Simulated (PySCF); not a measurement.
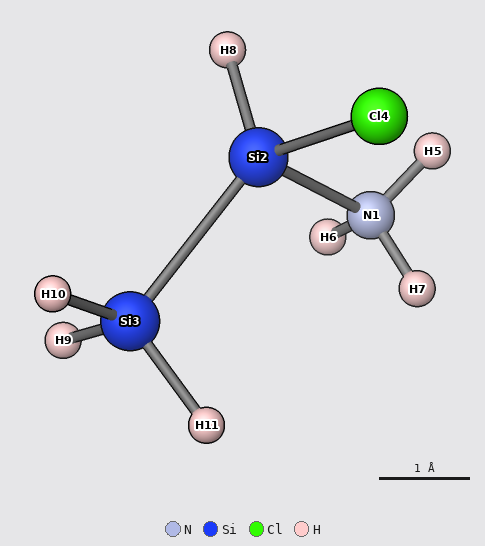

*The structure as given in the input (ball-and-stick view, seen at a tilt; atoms are numbered from 1 in the order of the input).*

## Geometry relaxation, with input and output: Si2NH7Cl (charge +1)

Si2NH7Cl, charge +1, computed with PBE0-D3(BJ)/def2-SVPD geometry optimisation, gas phase (PySCF 2.14.0).

The input
```
{"job": {"xc": "PBE0", "basis": "def2-SVPD", "d3": "d3bj", "grid": 2, "kind": "geom"}, "charge": 1, "multiplicity": 1}
N     -1.508800     0.154556    -0.618459
Si    -0.242032    -0.285649     0.885983
Si     1.899029    -0.071345    -0.086220
Cl    -0.841753     1.097700     2.189984
H     -2.476132     0.115370    -0.293694
H     -1.424261    -0.487119    -1.406309
H     -1.350881     1.099539    -0.967535
H     -0.917798    -1.549825     1.171203
H      2.000885    -1.102193    -1.120332
H      2.906494    -0.227222     0.955582
H      1.955249     1.256188    -0.710202
```

The first line tells a small driver script what to run in PySCF; the rest is the geometry in Å.

Machine: 1 CPU thread, shared host.

Launched with:
```bash
OMP_NUM_THREADS=1 python <driver script> task.json out
```

The program's output
```
step   0  E = -1097.15108440  max force = 0.029849
step   1  E = -1097.15340752  max force = 0.021554
step   2  E = -1097.15573780  max force = 0.003977
step   3  E = -1097.15599235  max force = 0.001138
step   4  E = -1097.15607371  max force = 0.001165
step   5  E = -1097.15610500  max force = 0.001101
step   6  E = -1097.15612249  max force = 0.000435
step   7  E = -1097.15612559  max force = 0.000147
optimisation converged
```

Trajectory as extended XYZ (Å, eV, eV/Å), 8 frames, from step=0 to step=7
```
11
Properties=species:S:1:pos:R:3:forces:R:3 step=0 energy=-29855.00168
N    -1.5088    0.1546   -0.6185    0.6487  -0.0425   0.5493
Si   -0.2420   -0.2857    0.8860   -0.4178  -0.2074  -1.5349
Si    1.8990   -0.0713   -0.0862   -0.1450   0.0328   0.0718
Cl   -0.8417    1.0977    2.1900   -0.1708   0.8047   0.7938
H    -2.4761    0.1154   -0.2937   -0.0928  -0.0291   0.0894
H    -1.4243   -0.4871   -1.4063    0.0064  -0.1027  -0.1477
H    -1.3509    1.0995   -0.9675   -0.0062   0.1488  -0.1136
H    -0.9178   -1.5498    1.1712    0.0994  -0.5210   0.2280
H     2.0009   -1.1022   -1.1203   -0.0835  -0.4305  -0.3028
H     2.9065   -0.2272    0.9556    0.2972  -0.0827   0.4631
H     1.9552    1.2562   -0.7102   -0.1356   0.4297  -0.0963
11
Properties=species:S:1:pos:R:3:forces:R:3 step=1 energy=-29855.06489
N    -1.2924    0.3245   -0.8016   -0.8089   0.1916  -0.7582
Si   -0.4751   -0.3091    0.7321    1.0344  -0.0496   1.1083
Si    1.8249   -0.2444    0.1942   -0.1832   0.0048  -0.0353
Cl   -1.0722    1.1212    2.0926   -0.0015  -0.2170  -0.1977
H    -2.3053    0.3809   -0.6336   -0.0092   0.0529  -0.1526
H    -1.1596   -0.2820   -1.6200   -0.0020   0.0178   0.0163
H    -0.9938    1.2690   -1.0726    0.0685  -0.0309   0.0783
H    -1.1483   -1.6074    0.9689   -0.1665   0.0403  -0.0731
H     1.9716   -1.3135   -0.8342    0.0546   0.0289  -0.0359
H     2.6794   -0.4521    1.3854   -0.0452  -0.0117   0.0758
H     1.9614    1.1178   -0.4005    0.0588  -0.0272  -0.0259
11
Properties=species:S:1:pos:R:3:forces:R:3 step=2 energy=-29855.12830
N    -1.3349    0.3288   -0.8231   -0.2045  -0.0274  -0.0587
Si   -0.4355   -0.3001    0.7608    0.0951   0.0970   0.1423
Si    1.8505   -0.2485    0.2004   -0.0153   0.0730  -0.0892
Cl   -1.0812    1.1066    2.1112    0.0604  -0.1129  -0.1249
H    -2.3487    0.3860   -0.6631    0.0705  -0.0088   0.0093
H    -1.2015   -0.2790   -1.6398    0.0312   0.0180   0.0490
H    -1.0363    1.2721   -1.0955    0.0461  -0.0394   0.0431
H    -1.1323   -1.5910    0.9792   -0.0632   0.0179  -0.0385
H     2.0078   -1.3122   -0.8329   -0.0002   0.0140   0.0106
H     2.6844   -0.4683    1.4064   -0.0560  -0.0112   0.0521
H     2.0183    1.1103   -0.3928    0.0359  -0.0201   0.0050
11
Properties=species:S:1:pos:R:3:forces:R:3 step=3 energy=-29855.13523
N    -1.3482    0.3226   -0.8236   -0.0461  -0.0093   0.0110
Si   -0.4274   -0.3011    0.7544   -0.0122   0.0324   0.0030
Si    1.8560   -0.2408    0.1973    0.0172   0.0255  -0.0585
Cl   -1.0561    1.1065    2.1024    0.0173  -0.0305  -0.0287
H    -2.3588    0.3820   -0.6553    0.0151  -0.0030   0.0139
H    -1.2173   -0.2869   -1.6379    0.0160  -0.0005   0.0092
H    -1.0429    1.2631   -1.0946    0.0105  -0.0058   0.0015
H    -1.1423   -1.5844    0.9636   -0.0054   0.0056   0.0016
H     2.0249   -1.3016   -0.8356    0.0098   0.0009   0.0076
H     2.6550   -0.4727    1.4255   -0.0330  -0.0090   0.0261
H     2.0477    1.1181   -0.3856    0.0109  -0.0064   0.0133
11
Properties=species:S:1:pos:R:3:forces:R:3 step=4 energy=-29855.13745
N    -1.3610    0.3192   -0.8257    0.0273   0.0017   0.0334
Si   -0.4228   -0.3006    0.7438   -0.0201  -0.0011  -0.0599
Si    1.8626   -0.2360    0.1946    0.0082  -0.0102  -0.0278
Cl   -1.0344    1.1069    2.0947   -0.0114   0.0172   0.0216
H    -2.3690    0.3783   -0.6466   -0.0096   0.0000   0.0037
H    -1.2338   -0.2923   -1.6386   -0.0019  -0.0053  -0.0055
H    -1.0554    1.2586   -1.0996   -0.0090   0.0048  -0.0114
H    -1.1430   -1.5807    0.9543    0.0135  -0.0053   0.0168
H     2.0493   -1.2950   -0.8364    0.0118  -0.0005   0.0074
H     2.6245   -0.4783    1.4449   -0.0095  -0.0054   0.0084
H     2.0734    1.1247   -0.3749    0.0006   0.0041   0.0133
11
Properties=species:S:1:pos:R:3:forces:R:3 step=5 energy=-29855.13830
N    -1.3697    0.3184   -0.8281    0.0335   0.0025   0.0260
Si   -0.4203   -0.2984    0.7343   -0.0062  -0.0126  -0.0566
Si    1.8680   -0.2345    0.1936   -0.0024  -0.0134  -0.0052
Cl   -1.0250    1.1079    2.0892   -0.0153   0.0255   0.0262
H    -2.3763    0.3752   -0.6410   -0.0121   0.0006  -0.0015
H    -1.2464   -0.2947   -1.6404   -0.0080  -0.0044  -0.0078
H    -1.0681    1.2577   -1.1062   -0.0102   0.0055  -0.0096
H    -1.1375   -1.5792    0.9507    0.0128  -0.0059   0.0140
H     2.0702   -1.2923   -0.8352    0.0064  -0.0006   0.0042
H     2.6048   -0.4837    1.4581    0.0017  -0.0029   0.0004
H     2.0908    1.1284   -0.3644   -0.0003   0.0058   0.0100
11
Properties=species:S:1:pos:R:3:forces:R:3 step=6 energy=-29855.13877
N    -1.3776    0.3177   -0.8315    0.0141  -0.0016   0.0067
Si   -0.4183   -0.2955    0.7242    0.0089  -0.0104  -0.0223
Si    1.8734   -0.2338    0.1949   -0.0073  -0.0037   0.0088
Cl   -1.0201    1.1100    2.0830   -0.0102   0.0147   0.0106
H    -2.3833    0.3715   -0.6370   -0.0051   0.0005  -0.0020
H    -1.2592   -0.2967   -1.6438   -0.0065  -0.0011  -0.0046
H    -1.0824    1.2577   -1.1146   -0.0038   0.0023  -0.0027
H    -1.1286   -1.5788    0.9486    0.0042  -0.0023   0.0047
H     2.0902   -1.2895   -0.8325   -0.0004   0.0001  -0.0009
H     2.5895   -0.4899    1.4703    0.0052  -0.0017  -0.0031
H     2.1068    1.1322   -0.3507    0.0009   0.0031   0.0049
11
Properties=species:S:1:pos:R:3:forces:R:3 step=7 energy=-29855.13886
N    -1.3792    0.3167   -0.8333    0.0006  -0.0034  -0.0053
Si   -0.4176   -0.2941    0.7213    0.0057  -0.0050  -0.0023
Si    1.8751   -0.2331    0.1970   -0.0027   0.0030   0.0076
Cl   -1.0230    1.1117    2.0796   -0.0038   0.0046   0.0000
H    -2.3848    0.3693   -0.6370    0.0008   0.0003   0.0002
H    -1.2625   -0.2981   -1.6456   -0.0024   0.0009  -0.0005
H    -1.0867    1.2571   -1.1184    0.0001  -0.0004   0.0005
H    -1.1247   -1.5788    0.9482    0.0007  -0.0005   0.0011
H     2.0947   -1.2871   -0.8315   -0.0028   0.0014  -0.0021
H     2.5874   -0.4931    1.4738    0.0027  -0.0021  -0.0018
H     2.1119    1.1344   -0.3434    0.0012   0.0011   0.0027
```

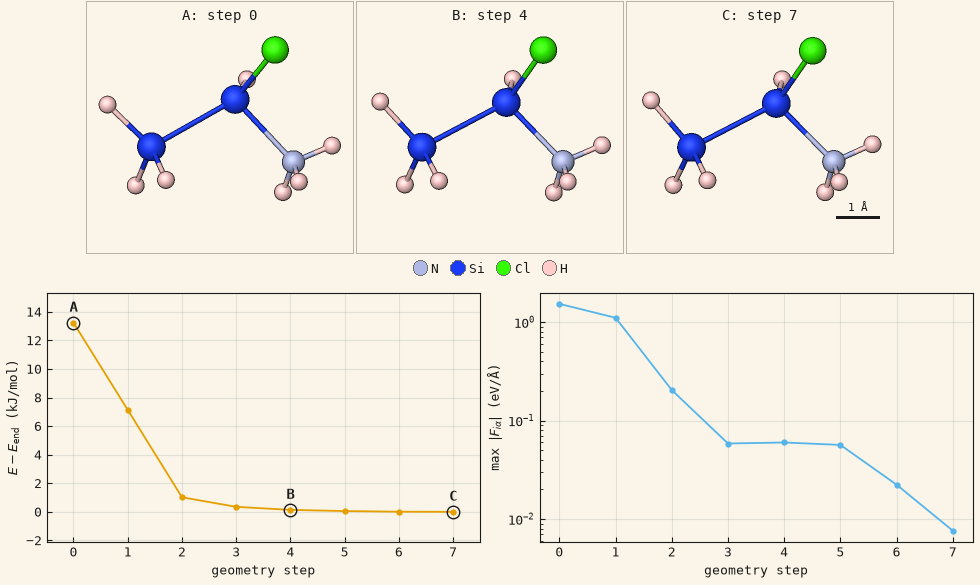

*Frames of the relaxation (ball-and-stick view, seen at a tilt) above the curves, on which the letters mark them (steps are counted from 0).*

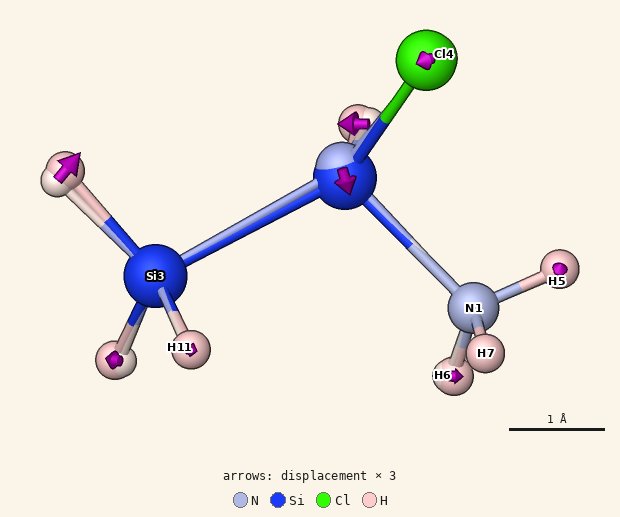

*Start (faint) and end (solid) with the displacements as pink arrows, magnified 3 times (ball-and-stick view, seen at a tilt). The two geometries are laid on each other by the best rigid fit.*

H10 moves most after the best rigid fit: 0.13 Å. Largest moves by element: H 0.13 Å, Si 0.10 Å, Cl 0.07 Å, N 0.01 Å. Among the contacts that change: N1–Si2 2.015 → 1.927 Å, Si2–Cl4 1.993 → 2.046 Å, Si3–H9 1.464 → 1.489 Å, Si2–H8 1.462 → 1.484 Å. Among the angles that change: N1–Si2–H8 92.5° → 99.2°, Si3–Si2–H8 125.3° → 121.4°, Si3–Si2–Cl4 118.6° → 114.7°. The energy falls by 13.2 kJ/mol in 7 geometry steps. The largest force component goes from 1.5 to 0.0076 eV/Å. (Atoms are counted from 1 in the order of the input.)

Key numbers

| quantity | value |
| --- | --- |
| outcome | converged |
| total energy | −1097.156126 hartree |
| point group | C1 |
| wall time | 1.9 min |
| peak memory | 0.6 GiB |

Hardware: one thread of Arm Neoverse N1. The machine was shared with other jobs.
